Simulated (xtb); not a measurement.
PdN₆H₁₈ (charge +4): calculation of the molecule and its ions

- system: PdN₆H₁₈, charge +4
- method: GFN2-xTB (xtb 6.7.1 later snapshot)

The geometry was optimised with GFN2-xTB.

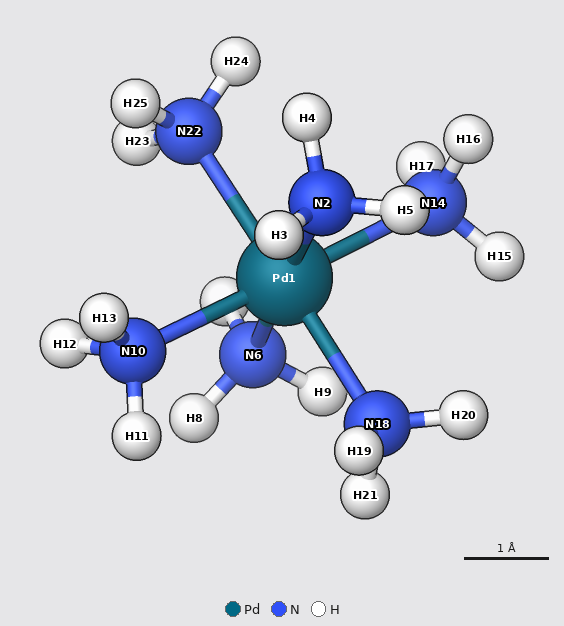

Figure 1. The structure (ball-and-stick view, seen at a tilt; atoms are numbered from 1 in the order of the input). Sticks mark near contacts.

Input file (coord):
```
$coord
      0.000207869874     -0.000056691784     -0.000170075351  pd
     -0.052761153400      0.097301998157      4.086022518450  n
      1.637107536286      0.576952283109      4.939706295249  h
     -0.544808041730     -1.581984225230      4.954597337111  h
     -1.314587978596      1.390177023581      4.830706892381  h
     -0.041951919967      0.001644061728     -4.087534299349  n
     -0.564706857822     -1.682782216718     -4.926497109638  h
      1.663866058210      0.427947378183     -4.938931507538  h
     -1.283086244098      1.294783648810     -4.865761311993  h
      4.085587881441     -0.124495157090     -0.042518837804  n
      4.966559303480      1.550444696210     -0.527195794248  h
      4.824792049611     -1.418598504495     -1.306292080909  h
      4.931580472913     -0.614879086431      1.648143536854  h
     -4.087194148647      0.026380576700     -0.053025715057  n
     -4.913155643198      1.717345307537     -0.575308221381  h
     -4.946112466812     -0.396880280694      1.649787598582  h
     -4.870939161574     -1.259389078496     -1.298355231185  h
      0.125269944801      4.085644573225     -0.001171630197  n
      1.408677442341      4.838738228411      1.265341715788  h
     -1.545890456250      4.981110194640      0.467745010367  h
      0.621757689524      4.903990471494     -1.704211710971  h
     -0.029101782319     -4.086419360936      0.098246861219  n
      0.446806844907     -4.973400112051     -1.575464670101  h
     -1.740910192311     -4.897357532796      0.576328673488  h
      1.223011850597     -4.856293784108      1.385792858972  h
$end
```

Machine: 1 thread of Arm Neoverse N1, 16 GiB of memory available, shared host.

Command:
```bash
xtb coord --chrg 4 --acc 100 --gfn 2 --vipea > coord.out
```

The program's output:
```
* xtb version 6.7.1
   ID    Z sym.   atoms
    1   46 pd     1
    2    7 n      2, 6, 10, 14, 18, 22
    3    1 h      3-5, 7-9, 11-13, 15-17, 19-21, 23-25

           -------------------------------------------------
          |                Calculation Setup                |
           -------------------------------------------------

          program call               : xtb coord --chrg 4 --acc 100 --gfn 2 --vipea
          coordinate file            : coord
          omp threads                :                     1

molecular fragmentation (1/2 indicates fragments):
1111111111111111111112222
# atoms in fragment 1/2:    21     4
 fragment masses (1/2) :      191.57       17.03
CMA distance (Bohr)    :   4.610
constraining FC (au)   :  0.0500

           -------------------------------------------------
          |                 G F N 2 - x T B                 |
           -------------------------------------------------

      * Hamiltonian:
        H0-scaling (s, p, d)           1.850000    2.230000    2.230000
        zeta-weighting                 0.500000
      * Dispersion:
        s8                             2.700000
        a1                             0.520000
        a2                             5.000000
        s9                             5.000000
      * Repulsion:
        kExp                           1.500000    1.000000
        rExp                           1.000000
      * Coulomb:
        alpha                          2.000000
        third order                    shell-resolved
        anisotropic                    true
        a3                             3.000000
        a5                             4.000000
        cn-shift                       1.200000
        cn-exp                         4.000000
        max-rad                        5.000000

          ...................................................
          :                      SETUP                      :
          :.................................................:
          :  # basis functions                  52          :
          :  # atomic orbitals                  51          :
          :  # shells                           33          :
          :  # electrons                        54          :
          :  max. iterations                   250          :
          :  Hamiltonian                  GFN2-xTB          :
          :  restarted?                      false          :
          :  GBSA solvation                  false          :
          :  PC potential                    false          :
          :  electronic temp.          300.0000000     K    :
          :  accuracy                  100.0000000          :
          :  -> integral cutoff          0.2000000E+02      :
          :  -> integral neglect         0.1000000E-05      :
          :  -> SCF convergence          0.1000000E-03 Eh   :
          :  -> wf. convergence          0.1000000E-01 e    :
          :  Broyden damping             0.4000000          :
          :  net charge                          4          :
          :  unpaired electrons                  0          :
          ...................................................

 iter      E             dE          RMSdq      gap      omega  full diag
   1    -28.9022649 -0.289023E+02  0.532E+00    2.58       0.0  T
   2    -29.0686019 -0.166337E+00  0.173E+00    2.59       1.0  T
   3    -29.0738201 -0.521815E-02  0.965E-01    2.76       1.0  T
   4    -29.0739629 -0.142838E-03  0.162E-01    2.76       1.0  T
   5    -29.0740148 -0.519104E-04  0.292E-02    2.75       1.0  T
   6    -29.0740152 -0.343112E-06  0.726E-03    2.75       2.8  T

   *** convergence criteria satisfied after 6 iterations ***

         #    Occupation            Energy/Eh            Energy/eV
      -------------------------------------------------------------
         1        2.0000           -1.2540993             -34.1258
       ...           ...                  ...                  ...
        21        2.0000           -1.1139521             -30.3122
        22        2.0000           -1.0797101             -29.3804
        23        2.0000           -1.0797029             -29.3802
        24        2.0000           -1.0794904             -29.3744
        25        2.0000           -1.0571138             -28.7655
        26        2.0000           -1.0569411             -28.7608
        27        2.0000           -1.0569384             -28.7608 (HOMO)
        28                         -0.9558334             -26.0095 (LUMO)
        29                         -0.9558311             -26.0095
        30                         -0.6834244             -18.5969
        31                         -0.6006596             -16.3448
        32                         -0.6006424             -16.3443
       ...                                ...                  ...
        51                          0.9715817              26.4381
      -------------------------------------------------------------
                  HL-Gap            0.1011051 Eh            2.7512 eV
             Fermi-level           -1.0063859 Eh          -27.3852 eV

 SCC (total)                   0 d,  0 h,  0 min,  0.016 sec
 SCC setup                      ...        0 min,  0.000 sec (  0.852%)
 Dispersion                     ...        0 min,  0.000 sec (  0.828%)
 classical contributions        ...        0 min,  0.000 sec (  0.240%)
 integral evaluation            ...        0 min,  0.002 sec ( 14.941%)
 iterations                     ...        0 min,  0.006 sec ( 39.280%)
 molecular gradient             ...        0 min,  0.007 sec ( 42.663%)
 printout                       ...        0 min,  0.000 sec (  1.096%)

         :::::::::::::::::::::::::::::::::::::::::::::::::::::
         ::                     SUMMARY                     ::
         :::::::::::::::::::::::::::::::::::::::::::::::::::::
         :: total energy             -28.787951292098 Eh    ::
         :: gradient norm              0.000103451816 Eh/a0 ::
         :: HOMO-LUMO gap              2.751208569146 eV    ::
         ::.................................................::
         :: SCC energy               -29.073703965980 Eh    ::
         :: -> isotropic ES            1.185470886084 Eh    ::
         :: -> anisotropic ES         -0.077945697691 Eh    ::
         :: -> anisotropic XC          0.017127368907 Eh    ::
         :: -> dispersion             -0.015165842447 Eh    ::
         :: repulsion energy           0.285752673882 Eh    ::
         :: add. restraining           0.000000000000 Eh    ::
         :: total charge               4.000000000000 e     ::
         :::::::::::::::::::::::::::::::::::::::::::::::::::::

           -------------------------------------------------
          |        vertical delta SCC IP calculation        |
           -------------------------------------------------

 iter      E             dE          RMSdq      gap      omega  full diag
   1    -27.8667712 -0.278668E+02  0.192E+00    2.75       0.0  T
   2    -27.8671882 -0.417019E-03  0.229E+00    2.87       1.0  T
   3    -27.9046622 -0.374740E-01  0.965E-01    2.97       1.0  T
   4    -27.9111987 -0.653650E-02  0.525E-01    3.03       1.0  T
   5    -27.9041519  0.704686E-02  0.924E-01    2.98       1.0  T
   6    -27.9121231 -0.797126E-02  0.316E-01    3.03       1.0  T
   7    -27.9098141  0.230902E-02  0.561E-01    3.04       1.0  T
   8    -27.9130775 -0.326337E-02  0.118E-01    3.04       1.0  T
   9    -27.9128496  0.227863E-03  0.187E-01    3.04       1.0  T
  10    -27.9126691  0.180544E-03  0.227E-01    3.03       1.0  T
  11    -27.9129165 -0.247411E-03  0.168E-01    3.04       1.0  T
  12    -27.9131652 -0.248746E-03  0.704E-02    3.04       1.0  T
  13    -27.9132091 -0.438238E-04  0.300E-02    3.04       1.0  T
  14    -27.9132154 -0.637275E-05  0.174E-02    3.04       1.1  T
     SCC iter.                  ...        0 min,  0.012 sec
     gradient                   ...        0 min,  0.007 sec
------------------------------------------------------------------------
empirical IP shift (eV):    4.8455
delta SCC IP (eV):   26.7415
------------------------------------------------------------------------
           -------------------------------------------------
          |        vertical delta SCC EA calculation        |
           -------------------------------------------------

 iter      E             dE          RMSdq      gap      omega  full diag
   1    -29.8594255 -0.298594E+02  0.221E+00    0.00       0.0  T
   2    -29.9314197 -0.719942E-01  0.926E-01    0.00       1.0  T
   3    -29.9342126 -0.279290E-02  0.627E-01    0.00       1.0  T
   4    -29.9345779 -0.365280E-03  0.895E-02    0.00       1.0  T
   5    -29.9345813 -0.345597E-05  0.459E-02    0.00       1.0  T
   6    -29.9345840 -0.267123E-05  0.803E-03    0.00       2.5  T
     SCC iter.                  ...        0 min,  0.006 sec
     gradient                   ...        0 min,  0.007 sec
------------------------------------------------------------------------
empirical EA shift (eV):    4.8455
delta SCC EA (eV):   18.5718
------------------------------------------------------------------------
           -------------------------------------------------
          |                Property Printout                |
           -------------------------------------------------

    * Orbital Energies and Occupations

         #    Occupation            Energy/Eh            Energy/eV
      -------------------------------------------------------------
         1        2.0000           -1.0720057             -29.1708
       ...           ...                  ...                  ...
        16        2.0000           -0.9565745             -26.0297
        17        2.0000           -0.9508198             -25.8731
        18        2.0000           -0.9502570             -25.8578
        19        2.0000           -0.9502319             -25.8571
        20        2.0000           -0.9203242             -25.0433
        21        2.0000           -0.9202841             -25.0422
        22        2.0000           -0.8982512             -24.4427
        23        2.0000           -0.8982017             -24.4413
        24        2.0000           -0.8980291             -24.4366
        25        2.0000           -0.8531589             -23.2156
        26        2.0000           -0.8530254             -23.2120
        27        2.0000           -0.8530210             -23.2119
        28        0.5037           -0.7620742             -20.7371 (HOMO)
        29        0.4963           -0.7620464             -20.7363 (LUMO)
        30                         -0.5107115             -13.8972
        31                         -0.4349929             -11.8368
        32                         -0.4349404             -11.8353
        33                         -0.4345950             -11.8259
        34                         -0.3587048              -9.7609
        35                         -0.3586662              -9.7598
        36                         -0.2871118              -7.8127
        37                         -0.2868536              -7.8057
        38                         -0.2867530              -7.8029
        39                         -0.2779620              -7.5637
       ...                                ...                  ...
        51                          1.1324399              30.8153
      -------------------------------------------------------------
                  HL-Gap            0.0000279 Eh            0.0008 eV
             Fermi-level           -0.7848040 Eh          -21.3556 eV

     #   Z          covCN         q      C6AA      α(0)
     1  46          4.345     0.283   348.630    34.100
     2   7          3.300    -0.312    28.009     7.860
     3   1          0.859     0.254     0.868     1.460
     4   1          0.859     0.255     0.864     1.456
     5   1          0.859     0.256     0.862     1.454
     6   7          3.300    -0.312    28.008     7.860
     7   1          0.859     0.254     0.868     1.460
     8   1          0.859     0.255     0.864     1.456
     9   1          0.859     0.256     0.862     1.454
    10   7          3.300    -0.312    28.013     7.861
    11   1          0.859     0.255     0.864     1.456
    12   1          0.859     0.256     0.862     1.454
    13   1          0.859     0.254     0.868     1.460
    14   7          3.300    -0.312    28.013     7.861
    15   1          0.859     0.254     0.868     1.460
    16   1          0.859     0.255     0.864     1.456
    17   1          0.859     0.256     0.862     1.454
    18   7          3.300    -0.312    28.015     7.861
    19   1          0.859     0.256     0.862     1.454
    20   1          0.859     0.254     0.868     1.460
    21   1          0.859     0.255     0.864     1.456
    22   7          3.300    -0.312    28.015     7.861
    23   1          0.859     0.254     0.868     1.460
    24   1          0.859     0.255     0.864     1.456
    25   1          0.859     0.256     0.862     1.454

 Mol. C6AA /au·bohr⁶  :       4482.485235
 Mol. C8AA /au·bohr⁸  :     148024.646772
 Mol. α(0) /au        :        107.484503

Wiberg/Mayer (AO) data.
largest (>0.10) Wiberg bond orders for each atom

 ---------------------------------------------------------------------------
     #   Z sym  total        # sym  WBO       # sym  WBO       # sym  WBO
 ---------------------------------------------------------------------------
     1  46      3.634 --     6      0.544     2      0.544    10      0.543
                            14      0.543    18      0.542    22      0.542
     2   7      3.368 --     3      0.908     4      0.907     5      0.906
                             1      0.544
     3   1      0.935 --     2      0.908
     4   1      0.934 --     2      0.907
     5   1      0.934 --     2      0.906
     6   7      3.368 --     7      0.908     8      0.907     9      0.906
                             1      0.544
     7   1      0.935 --     6      0.908
     8   1      0.934 --     6      0.907
     9   1      0.934 --     6      0.906
    10   7      3.367 --    13      0.907    11      0.907    12      0.906
                             1      0.543
    11   1      0.934 --    10      0.907
    12   1      0.934 --    10      0.906
    13   1      0.934 --    10      0.907
    14   7      3.367 --    15      0.907    16      0.907    17      0.906
                             1      0.543
    15   1      0.934 --    14      0.907
    16   1      0.934 --    14      0.907
    17   1      0.934 --    14      0.906
    18   7      3.366 --    20      0.907    21      0.907    19      0.906
                             1      0.542
    19   1      0.934 --    18      0.906
    20   1      0.934 --    18      0.907
    21   1      0.934 --    18      0.907
    22   7      3.366 --    23      0.907    24      0.907    25      0.906
                             1      0.542
    23   1      0.934 --    22      0.907
    24   1      0.934 --    22      0.907
    25   1      0.934 --    22      0.906
 ---------------------------------------------------------------------------

Topologies differ in total number of bonds
Writing topology from bond orders to xtbtopo.mol

molecular dipole:
                 x           y           z       tot (Debye)
 q only:        0.000       0.000      -0.000
   full:        0.000       0.000      -0.000       0.001
molecular quadrupole (traceless):
                xx          xy          yy          xz          yz          zz
 q only:       -0.001       0.025      -0.004      -0.020      -0.027       0.005
  q+dip:       -0.001       0.015      -0.004      -0.008      -0.018       0.005
   full:       -0.001       0.015      -0.004      -0.009      -0.018       0.005

           -------------------------------------------------
          | TOTAL ENERGY              -29.648520149559 Eh   |
          | GRADIENT NORM               0.074979010766 Eh/α |
          | HOMO-LUMO GAP               0.000757855794 eV   |
           -------------------------------------------------

------------------------------------------------------------------------
------------------------------------------------------------------------
 total:
 *  cpu-time:     0 d,  0 h,  0 min,  0.064 sec
 * ratio c/w:     0.999 speedup
 SCF:
 *  cpu-time:     0 d,  0 h,  0 min,  0.052 sec
 * ratio c/w:     0.999 speedup
```

Standard error:
```
normal termination of xtb
```

Results in brief:

- outcome: converged
- electrons treated: 54
- total energy: −28.787951 hartree
- dispersion energy: −0.015166 hartree
- basis functions: 52
- peak memory: 0.075 GiB

Notes:

Settings chosen away from the usual ones: method = gfn2-xtb; task = vipea; x = {"accuracy": 100}; geo = {"prev": "A"}. These settings are looser than, or depart from, a standard set-up, so the numbers are not reference values for this system.
